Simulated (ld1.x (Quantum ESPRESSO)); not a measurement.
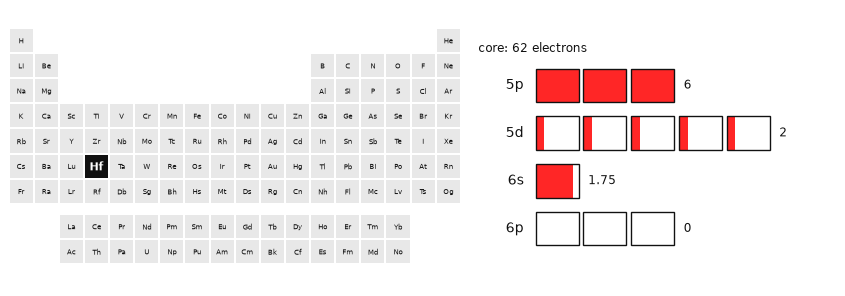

*Left, the place of hafnium in the periodic table; right, the valence shells of the reference configuration: a box for each of the 2l + 1 orbitals, shaded by the share of the shell that is filled, with the electron count at the right.*

## Pseudopotential generation, with input and output: Hf

Hafnium (Hf, Z = 72), core [Kr] 4d10 4f14 5s2, reference valence 5p6 5d2 6s1.75 6p0 (an ion of charge +0.25), valence charge 10. Level asked for: PAW potential, PBE, scalar-relativistic, made with ld1.x (Quantum ESPRESSO) 7.5.

Input file:
```
 &input
   title='Hf', zed=72., rel=1, dft='PBE', iswitch=3,
   config='[Xe] 4f14 5d2 6s1.75 6p0',
   nld=3, rlderiv=2.45, eminld=-5.0, emaxld=5.0, deld=0.02
 /
 &inputp
   pseudotype=3, lpaw=.true., tm=.true., lloc=-1, rcloc=1.85,
   nlcc=.true., new_core_ps=.true., rcore=1.50,
   which_augfun='PSQ', rmatch_augfun_nc=.true.,
   file_pseudopw='Hf.UPF', file_wfcaegen='ae.wfc', file_wfcncgen='nc.wfc', file_beta='beta', file_chi='chi', file_wfcusgen='us.wfc'
 /
6
6S  1  0   1.75   0.00  1.85  2.25  0.0
6S  1  0   0.00   3.90  1.85  2.25  0.0
5P  2  1   6.00   0.00  1.75  1.80  0.0
6P  3  1   0.00   0.00  1.75  1.80  0.0
5D  3  2   2.00   0.00  1.75  2.25  0.0
5D  3  2   0.00   0.20  1.75  2.25  0.0
 &test
   configts(1)='5p6 5d2 6s1.75 6p0'
 /
```

Run as:
```bash
ld1.x < Hf.in > Hf.out
```

Output:
```
     Program LD1 v.7.5
     --------------------------- All-electron run ----------------------------

     Hf
     scalar relativistic calculation

     atomic number is 72.00
     dft =PBE   lsd =0 sic =0 latt =0  beta=0.20 tr2=1.0E-14
     Exchange-correlation= PBE
                           (   1   4   3   4   0   0   0)
     mesh =1271 r(mesh) =  99.31870 a.u. xmin = -7.00 dx = 0.01250
     1 Ry =  13.60569312 eV, c = 137.03599908

     n l     nl                  e(Ry)          e(Ha)          e(eV)
     1 0     1S 1( 2.00)     -4798.7293     -2399.3647    -65290.0385
     2 0     2S 1( 2.00)      -820.7633      -410.3816    -11167.0533
     2 1     2P 1( 6.00)      -720.6335      -360.3167     -9804.7179
     3 0     3S 1( 2.00)      -187.1046       -93.5523     -2545.6880
     3 1     3P 1( 6.00)      -157.1963       -78.5981     -2138.7642
     4 0     4S 1( 2.00)       -37.7893       -18.8947      -514.1497
     4 1     4P 1( 6.00)       -27.9794       -13.9897      -380.6787
     3 2     3D 1(10.00)      -121.8208       -60.9104     -1657.4563
     5 0     5S 1( 2.00)        -5.0431        -2.5216       -68.6150
     5 1     5P 1( 6.00)        -2.7326        -1.3663       -37.1791
     4 2     4D 1(10.00)       -15.3076        -7.6538      -208.2706
     4 3     4F 1(14.00)        -1.3549        -0.6774       -18.4342
     5 2     5D 1( 2.00)        -0.3094        -0.1547        -4.2099
     6 0     6S 1( 1.75)        -0.4779        -0.2389        -6.5019
     6 1     6P 1( 0.00)        -0.1876        -0.0938        -2.5530

     final scf error:  7.0E-15 reached in  26 iterations

     Etot =  -30156.336442 Ry,  -15078.168221 Ha, -410297.859342 eV

     Ekin =   33046.610403 Ry,   16523.305201 Ha,  449622.039893 eV
     Encl =  -74391.933733 Ry,  -37195.966866 Ha,-1012153.821192 eV
     Eh   =   11804.066735 Ry,    5902.033368 Ha,  160602.509604 eV
     Exc  =    -615.079847 Ry,    -307.539924 Ha,   -8368.587648 eV

     normalization and overlap integrals

     s(1S/1S) =  1.000000  <r> =   0.0190  <r2> =    0.0005  r(max) =   0.0120
     s(2S/2S) =  1.000000  <r> =   0.0804  <r2> =    0.0076  r(max) =   0.0679
     s(2P/2P) =  1.000000  <r> =   0.0717  <r2> =    0.0063  r(max) =   0.0556
     s(3S/3S) =  1.000000  <r> =   0.2086  <r2> =    0.0498  r(max) =   0.1917
     s(3P/3P) =  1.000000  <r> =   0.2085  <r2> =    0.0504  r(max) =   0.1893
     s(4S/4S) =  1.000000  <r> =   0.4682  <r2> =    0.2475  r(max) =   0.4375
     s(4P/4P) =  1.000000  <r> =   0.4976  <r2> =    0.2818  r(max) =   0.4599
     s(3D/3D) =  1.000000  <r> =   0.1890  <r2> =    0.0419  r(max) =   0.1550
     s(5S/5S) =  1.000000  <r> =   1.1349  <r2> =    1.4498  r(max) =   1.0109
     s(5P/5P) =  1.000000  <r> =   1.3423  <r2> =    2.0505  r(max) =   1.1599
     s(4D/4D) =  1.000000  <r> =   0.5352  <r2> =    0.3323  r(max) =   0.4716
     s(4F/4F) =  1.000000  <r> =   0.6773  <r2> =    0.5953  r(max) =   0.4542
     s(5D/5D) =  1.000000  <r> =   2.4418  <r2> =    7.3958  r(max) =   1.6876
     s(6S/6S) =  1.000000  <r> =   3.3815  <r2> =   13.0014  r(max) =   2.8888
     s(6P/6P) =  1.000000  <r> =   4.7940  <r2> =   26.4778  r(max) =   3.8994

     ------------------------ End of All-electron run ------------------------

     --------------------- Generating PAW atomic setup --------------------

      Generating local potential from pseudized AE potential:
      Matching radius rcloc =   1.8500

      Local pseudo, rcloc= 1.865 Estimated cut-off energy=     7.15 Ry

      Computing core charge for nlcc:

       r > 1.51 : true rho core
      Core charge pseudized with two Bessel functions
      Integrated core pseudo-charge :   9.03
      Wfc-us  6S rcutus= 2.278  Estimated cut-off energy=    22.88 Ry
      Wfc-us  6S rcutus= 2.278  Estimated cut-off energy=    13.82 Ry
      Wfc-us  5P rcutus= 1.819  Estimated cut-off energy=    25.08 Ry
      Wfc-us  6P rcutus= 1.819  Estimated cut-off energy=    42.47 Ry
      Wfc-us  5D rcutus= 2.278  Estimated cut-off energy=    21.89 Ry
      Wfc-us  5D rcutus= 2.278  Estimated cut-off energy=    23.80 Ry

     Required augmentation: PSQ   radius:    2.250000

     Q pseudized with Bessel functions
     Expected ecutrho=     141.0444 due to l1=  2   l2=  2

 %%%%%%%%%%%%%%%%%%%%%%%%%%%%%%%%%%%%%%%%%%%%%%%%%%%%%%%%%%%%%%%%%%%%%%%%%%%%%%
     Error in routine new_paw_hamiltonian (1):
     negative rho
 %%%%%%%%%%%%%%%%%%%%%%%%%%%%%%%%%%%%%%%%%%%%%%%%%%%%%%%%%%%%%%%%%%%%%%%%%%%%%%

     stopping ...
```

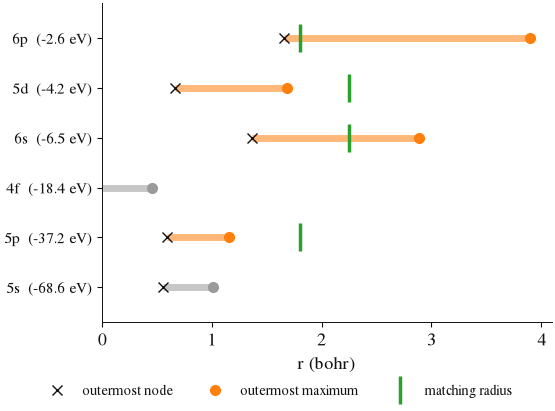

*Outer shells of the all-electron reference atom: each bar runs from the outermost node (or the nucleus) to the outermost maximum of u(r); the tick is the radius chosen for the pseudo-wave. Shells without a tick have no pseudo-wave of their own. Levels, nodes and maxima are from ld1.x, scalar-relativistic.*

- Radii against the shells: 5p: 1.80 bohr, outside the maximum; 6s: 2.25 bohr, between node and maximum; 5d: 2.25 bohr, outside the maximum; 6p: 1.80 bohr, between node and maximum.

Outcome:

- outcome: ended with an error
- hardware: 1 CPU thread, shared host
- wall time: 0.75 s

Diagnosis:

The generator stopped with the message “new_paw_hamiltonian: negative rho”. In words: the spherical valence density built from the smooth waves and the augmentation charge turned negative at some radius.
